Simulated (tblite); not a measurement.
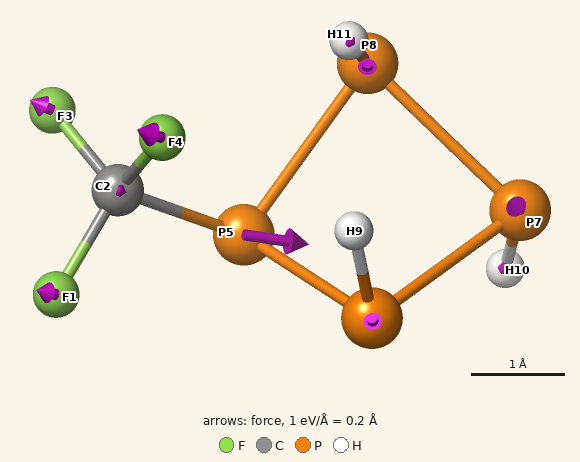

Starting geometry of CH3F3P4 with the computed forces as purple arrows. The picture is a ball-and-stick view, seen at a tilt.

The calculation used tblite 0.8.0, GFN2-xTB geometry optimisation, gas phase. 

Is this structure relaxed? If not, where do the atoms go?

It isn't relaxed: the largest force vector, on a P atom, is 3.80 eV/Å. The final displacements have little in common with the starting forces (cosine between the two patterns 0.15). The energy falls by 21.8 kcal/mol in 71 geometry steps. An H atom moves most after the best rigid fit: 1.66 Å. Largest moves by element: H 1.66 Å, P 1.08 Å, F 0.70 Å, C 0.40 Å. Some distances before and after: C–P 1.762 → 1.901 Å, P–P 2.293 → 2.215 Å, P–P 2.284 → 2.230 Å, H–P 1.416 → 1.399 Å. Bond angles that change, for instance: F–C–P 108.7° → 116.8°, P–P–P 82.4° → 88.2°, P–P–P 82.5° → 88.2°. Among other motions, torsion angles change about P–P by about 65°, P–P by about 65°, P–P by about 60°.

Time and hardware: the GFN2-xTB geometry optimisation behind this (11 atoms in its input) took 0.68 s (wall time) on one thread of AMD EPYC 7B13, with a peak memory of 0.18 GiB. The host was shared, so the time is rough.
